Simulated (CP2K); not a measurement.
**MgOH (SMILES [OH][Mg]), run twice**

Wanted: energy and forces of MgOH, MNDOD.

The results are computed with CP2K 2026.2.

2 further runs of the same task are left out: 2 set aside as unsound or not needed.

### 1 The structure to begin with

The species is MgOH (3 atoms), meant as a doublet with charge 0. SMILES: `[OH][Mg]`. The shape comes from GFN2-xTB, which is rough for such elements, and wasn't checked as a minimum.

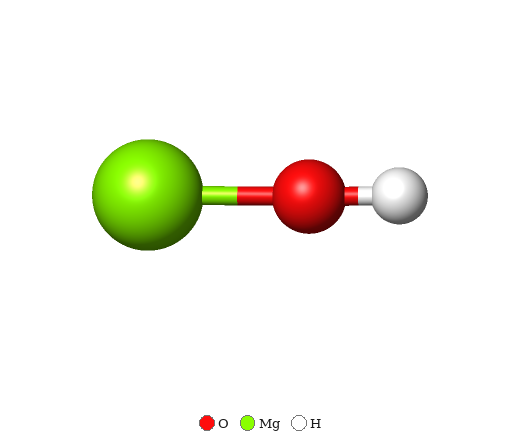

The structure, seen from a chosen angle (oxygen red, magnesium green, hydrogen white).

### 2 The input as first written

gas.inp reads:

```
&GLOBAL
   PROJECT gas
   RUN_TYPE ENERGY_FORCE
   PRINT_LEVEL MEDIUM
&END GLOBAL
&FORCE_EVAL
   METHOD QS
   &DFT
      CHARGE 0
      MULTIPLICITY 2
      UKS T
      &QS
         METHOD MNDOD
         EPS_DEFAULT 1.0E-10
         &SE
            &COULOMB
               CUTOFF [angstrom] 50
               RC_RANGE [angstrom] 0
            &END COULOMB
            &EXCHANGE
               CUTOFF [angstrom] 50
               RC_RANGE [angstrom] 0
            &END EXCHANGE
         &END SE
      &END QS
      &POISSON
         PERIODIC NONE
         POISSON_SOLVER ANALYTIC
      &END POISSON
      &SCF
         SCF_GUESS ATOMIC
         EPS_SCF 1.0E-07
         MAX_SCF 96
         ADDED_MOS 2
         &DIAGONALIZATION
            ALGORITHM STANDARD
         &END DIAGONALIZATION
         &MIXING
            METHOD DIRECT_P_MIXING
            ALPHA 0.4
         &END MIXING
      &END SCF
      &PRINT
         &MOMENTS
            PERIODIC F
            REFERENCE COM
            MAX_MOMENT 1
         &END MOMENTS
         &MO ON
            ENERGIES T
            OCCUPATION_NUMBERS T
            NDIGITS 6
            &EACH
               QS_SCF 0
            &END EACH
            ADD_LAST NUMERIC
         &END MO
         &HIRSHFELD OFF
         &END HIRSHFELD
      &END PRINT
   &END DFT
   &SUBSYS
      &CELL
         ABC [angstrom] 12.4 8 10.4
         PERIODIC NONE
      &END CELL
      &COORD
         O     -0.413056    -0.011943    -0.227523
         Mg     2.404601    -0.003553     1.315495
         H     -1.991563     0.015496    -1.087972
      &END COORD
      &TOPOLOGY
         &CENTER_COORDINATES
         &END CENTER_COORDINATES
      &END TOPOLOGY
   &END SUBSYS
   &PRINT
      &FORCES ON
      &END FORCES
   &END PRINT
&END FORCE_EVAL
```

Command:

```bash
$ OMP_NUM_THREADS=1 cp2k.psmp gas.inp > gas.out
```

The program printed:

```text
CP2K| version string:                                       CP2K version 2026.2
 CP2K| Input file name                                                   gas.inp

 GLOBAL| Basis set file name                                           BASIS_SET
 GLOBAL| Potential file name                                           POTENTIAL
 GLOBAL| Coordinate file name                                      __STD_INPUT__
 GLOBAL| Method name                                                        CP2K
 GLOBAL| Project name                                                        gas
 GLOBAL| Run type                                                   ENERGY_FORCE
 GLOBAL| FFT library                                                       FFTW3
 GLOBAL| Diagonalization library                                       ScaLAPACK
 GLOBAL| Global print level                                               MEDIUM
 GLOBAL| Total number of message passing processes                             1
 GLOBAL| Number of threads for this process                                    1
 GLOBAL| CPU model name           Intel(R) Xeon(R) Platinum 8259CL CPU @ 2.50GHz

[... 144 lines left out ...]
  Step     Update method      Time    Convergence         Total energy    Change
[... 98 lines left out ...]
  Leaving inner SCF loop after reaching    96 steps.

  Core-core repulsion energy [eV]:                             97.24016556559405
  Core Hamiltonian energy [eV]:                              -559.31261597618050
  Two-electron integral energy [eV]:                          220.01745570394365
  Electronic energy [eV]:                                    -449.30388812420864

  Total energy [eV]:                                         -352.06372255861459

  Atomic reference energy [eV]:                               358.95347180796625
  Heat of formation [kcal/mol]:                               158.88140470260777

 *******************************************************************************
 *   ___                                                                       *
 *  /   \                                                                      *
 * [ABORT]                                                                     *
 *  \___/     SCF run NOT converged. To continue the calculation regardless,   *
 *    |             please set the keyword IGNORE_CONVERGENCE_FAILURE.         *
 *  O/|                                                                        *
 * /| |                                                                        *
 * / \                                                            qs_scf.F:702 *
 *******************************************************************************

 ===== Routine Calling Stack =====

            4 scf_env_do_scf
            3 qs_energies
            2 qs_forces
            1 CP2K
```

Run time: 1.4 s. Hardware: 1 thread of Intel Xeon Platinum 8259CL at 2.50GHz (Skylake/Cascade Lake), shared host; peak memory 0.18 GiB.

### 3 Diagnosis

The run stopped without converging.

The log says `\___/     SCF run NOT converged. To continue the calculation regardless,`. The fault: numbers in bohr are read as ångström, which stretches the molecule by 1.89. As the program read them, the closest atoms are 1.80 Å apart, against 0.95 Å in the sound input.

### 4 The mended input

calc.inp reads:

```
&GLOBAL
   PROJECT_NAME calc
   RUN_TYPE ENERGY_FORCE
   PRINT_LEVEL MEDIUM
&END GLOBAL

&FORCE_EVAL
   METHOD QS
   &DFT
      CHARGE 0
      MULTIPLICITY 2
      LSD T
      &QS
         METHOD MNDOD
         EPS_DEFAULT 1.0E-10
         &SE
            &COULOMB
               CUTOFF [angstrom] 50
               RC_RANGE [angstrom] 0
            &END COULOMB
            &EXCHANGE
               CUTOFF [angstrom] 50
               RC_RANGE [angstrom] 0
            &END EXCHANGE
         &END SE
      &END QS
      # cluster boundary conditions
      &POISSON
         PERIODIC NONE
         POISSON_SOLVER ANALYTIC
      &END POISSON
      # self-consistent field
      &SCF
         SCF_GUESS ATOMIC
         EPS_SCF 1.0E-07
         MAX_SCF 150
         ADDED_MOS 2
         &DIAGONALIZATION
            ALGORITHM STANDARD
         &END DIAGONALIZATION
         &MIXING
            METHOD DIRECT_P_MIXING
            ALPHA 0.4
         &END MIXING
      &END SCF
      # extra output
      &PRINT
         &MOMENTS
            PERIODIC F
            REFERENCE COM
            MAX_MOMENT 1
         &END MOMENTS
         &MO ON
            ENERGIES T
            OCCUPATION_NUMBERS T
            NDIGITS 6
            &EACH
               QS_SCF 0
            &END EACH
            ADD_LAST NUMERIC
         &END MO
         &HIRSHFELD OFF
         &END HIRSHFELD
      &END PRINT
   &END DFT
   # atoms, cell and kinds
   &SUBSYS
      # box in angstrom
      &CELL
         ABC [angstrom] 10.3 8 9.3
         PERIODIC NONE
      &END CELL
      &COORD
         O     -0.218580    -0.006320    -0.120400
         Mg     1.272460    -0.001880     0.696130
         H     -1.053890     0.008200    -0.575730
      &END COORD
      &TOPOLOGY
         &CENTER_COORDINATES
         &END CENTER_COORDINATES
      &END TOPOLOGY
   &END SUBSYS
   # extra output
   &PRINT
      &FORCES ON
      &END FORCES
   &END PRINT
&END FORCE_EVAL
```

Command:

```bash
$ OMP_NUM_THREADS=1 cp2k.psmp -i calc.inp -o calc.out
```

The program printed:

```text
CP2K| version string:                                       CP2K version 2026.2
[...]
 GLOBAL| Method name                                                        CP2K
[...]
 GLOBAL| Run type                                                   ENERGY_FORCE
[...]
                             - Atoms:                                          3
[...]
                             - Spherical basis functions:                      9
[...]
 Number of electrons:                                                          5
[...]
     1 P_Mix/Diag. 0.40E+00    0.0     0.68284811       -11.1843077104 -1.12E+01
[...]
    20 DIIS/Diag.  0.77E-07    0.0     0.00000009       -13.2243291471 -5.68E-14
  *** SCF run converged in    20 steps ***
  Core-core repulsion energy [eV]:                            162.39517311797138
  Core Hamiltonian energy [eV]:                              -615.56803986499199
  Two-electron integral energy [eV]:                          186.64114015802815
  Electronic energy [eV]:                                    -522.24746978597796
  Total energy [eV]:                                         -359.85229666800655
  Atomic reference energy [eV]:                               358.95347180796625
  Heat of formation [kcal/mol]:                               -20.72739531968728
[...]
 SE_DIPOLE| Moment [Debye]         -0.68186992      -0.02917966      -0.37677083
 SE_DIPOLE| Derivative [a.u.]       0.00000000       0.00000000       0.00000000
 ENERGY| Total FORCE_EVAL ( QS ) energy [hartree]            -13.224329147130268
 FORCES| Atomic forces [hartree/bohr]
 FORCES|   Atom     x               y               z               |f|
 FORCES|      1 -5.25906614E-02  5.71768180E-04 -2.87097315E-02   5.99195567E-02
 FORCES|      2  2.30501951E-02  2.30709670E-05  1.26172079E-02   2.62774801E-02
 FORCES|      3  2.95404664E-02 -5.94839147E-04  1.60925236E-02   3.36446475E-02
 FORCES| Sum     0.00000000E+00 -4.33680869E-19  0.00000000E+00
 FORCES| Total atomic force                                       4.33680869E-19
[...]
```

Run time: 1.1 s. Hardware: 1 thread of Intel Xeon Platinum 8259CL at 2.50GHz (Skylake/Cascade Lake), shared host; peak memory 0.19 GiB.

### 5 What came out

At MNDOD:

```
                                 quantity           value
                             total energy    -13.22433 Eh
                            dipole moment          0.78 D
       HOMO energy (highest over α and β)        -7.67 eV
        LUMO energy (lowest over α and β)        -0.24 eV
heat of formation at this unrelaxed shape  -20.7 kcal/mol
                 largest force on an atom      3.081 eV/Å
```

The largest force is 3.08 eV/Å: the shape isn't a stationary point for this species at this level.
